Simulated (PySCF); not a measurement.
| atom | x (Å) | y (Å) | z (Å) |
| --- | --- | --- | --- |
| B | 3.2938 | -0.8151 | -1.0386 |
| B | 2.3272 | -1.0816 | 0.2460 |
| C | 1.1827 | -0.1678 | 0.5294 |
| C | -0.0493 | 0.3304 | 0.4196 |
| B | -1.4253 | 0.1719 | -0.1733 |
| C | -1.7619 | -1.1180 | -1.0260 |
| C | -2.5065 | 1.3069 | 0.0479 |
| C | 0.8796 | 1.1281 | 1.2674 |
| H | 3.0824 | -1.2921 | -2.0884 |
| H | 4.2459 | -0.1333 | -0.9790 |
| H | 2.4930 | -1.9762 | 0.9921 |
| H | -2.1591 | -0.8519 | -2.0047 |
| H | -0.9055 | -1.7706 | -1.1785 |
| H | -2.5401 | -1.7045 | -0.5379 |
| H | -2.2607 | 2.1712 | -0.5706 |
| H | -2.5167 | 1.6685 | 1.0748 |
| H | -3.5176 | 1.0043 | -0.2142 |
| H | 0.8055 | 1.0936 | 2.3498 |
| H | 1.3228 | 2.0454 | 0.8918 |

Geometry: GFN2-xTB.

Level of theory: wB97X-D/def2-SVPD, SCF density, gas phase in PySCF 2.14.0.

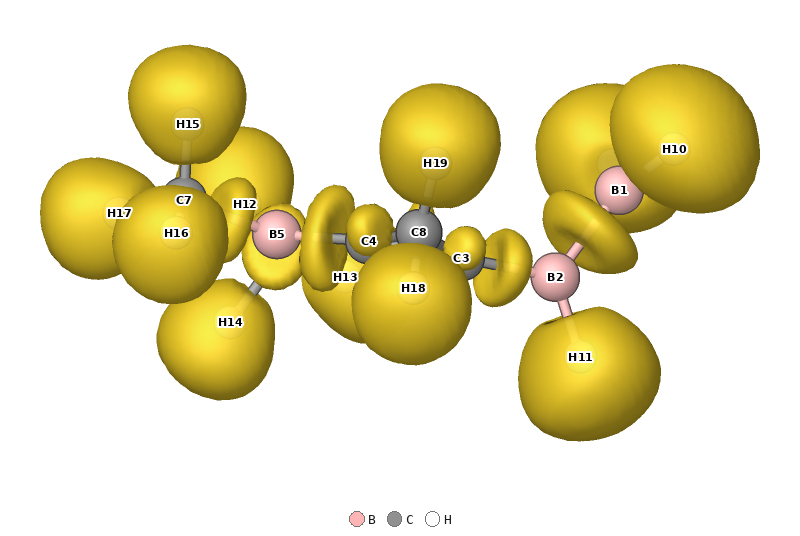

C₅H₁₁B₃ (SMILES BBC1=C(B(C)C)C1). Isosurface of the ELF at 0.85 (yellow), seen from one side. Only the valence region is drawn (cores and ρ < 0.01 e/Å³ removed).

Question: Identify the bonds, lone pairs and shells in this picture.

Answer: At this value the surface marks out one region between bonded B–B atoms (shared pairs), four regions between bonded B–C atoms (shared pairs), three regions between bonded C–C atoms (shared pairs) and eleven regions around hydrogen nuclei. Profiles from the grid: C–C (1.33 Å): the ELF peaks at about 0.85 between the atoms: a multiple bond. C–B (1.49 Å): the ELF peaks at about 0.95 between the atoms: a covalent bond.

The TDDFT wB97X-D/def2-SVPD run behind this (19 atoms in its input) took 64 s on one thread of Arm Neoverse V1, with a peak memory of 1.1 GiB. The host was shared, so the time is rough.
